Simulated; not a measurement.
Consider C$_{2}$BFZn (SMILES [C+]#C[B](F)[Zn]) (charge +1, doublet).

Input file:

```
basis:
  gaussian:
    orbitals: def2-TZVPD
crystal:
  periodic: [false, false, false]
  atoms:
    - {symbol: C, position_ang: [0.772555, 1.158727, -1.505251]}
    - {symbol: C, position_ang: [0.301590, 0.230246, -0.858666]}
    - {symbol: B, position_ang: [-0.331459, -0.863649, -0.082337]}
    - {symbol: F, position_ang: [0.152555, -1.922340, 0.465087]}
    - {symbol: Zn, position_ang: [-2.482380, -0.660722, 0.195431]}
total_charge: 1
magnetization:
  spin_polarized: true
  initial_magnetization: 1
hamiltonian:
  xc: pbe0
output: {forces: true, orbitals: {seedname: orbitals}}
```

Launched as:

```sh
dft run input.yaml --threads 2 --pin off --max-ram 4350MiB --events-out events.jsonl --progress --plain --runs-dir runs
```

Geometry: PBE0-D3(BJ)/def2-SVP; ⟨S²⟩ = 0.81, above the pure value of 0.75.

Method: isolated molecule in a Gaussian basis; Kohn-Sham density functional theory, functional PBE0.

Q: What can the converged electron density, electron localisation function and spin density tell about the bonding?

A: C–C (1.23 Å): the density is about 2.7 e/Å³ at the midpoint; the ELF peaks at about 0.80 between the atoms; a multiple bond.
B–F (1.29 Å): the density is about 2.5 e/Å³ at the midpoint; the ELF peaks at about 0.85 between the atoms, as expected for a polar covalent bond.
C–B (1.48 Å): ρ at the midpoint is about 1.6 e/Å³; the ELF peaks at about 0.95 between the atoms; a covalent bond.
Zn–B (2.18 Å): ρ at the midpoint is about 0.48 e/Å³; the ELF peaks at about 0.90 in the valence shell of B, 0.8 Å from its nucleus, and is about 0.55 at the midpoint.
The unpaired spin (1 electron) lies mostly on C1 (about 1.1), in electrons by Hirshfeld's partition, with opposite, polarisation-induced spin on C2.

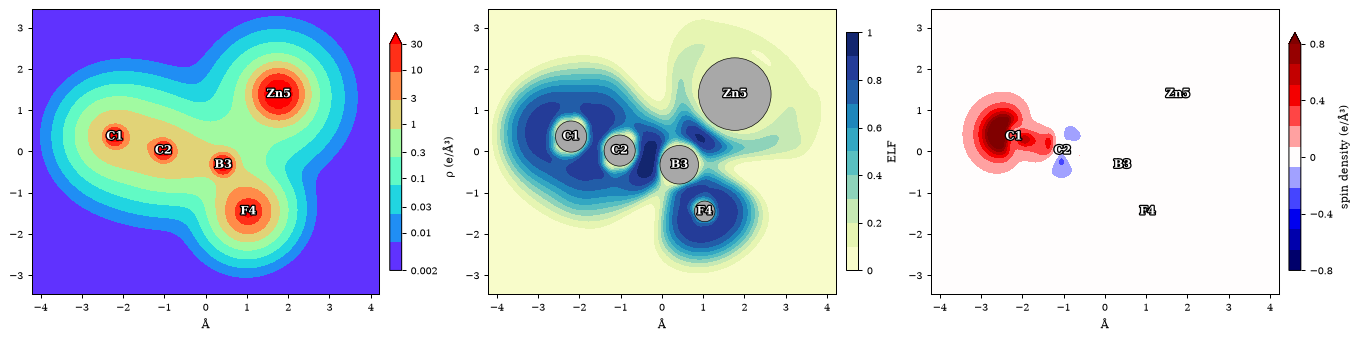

Computed electron density, electron localisation function and spin density on the molecular plane, in this order. Grey discs cover the atomic cores in the ELF map. 

Run time: the run behind this (5 atoms in its input) took 21 s on 2 threads of Arm Neoverse V1. The host was shared, and the program was a development build.
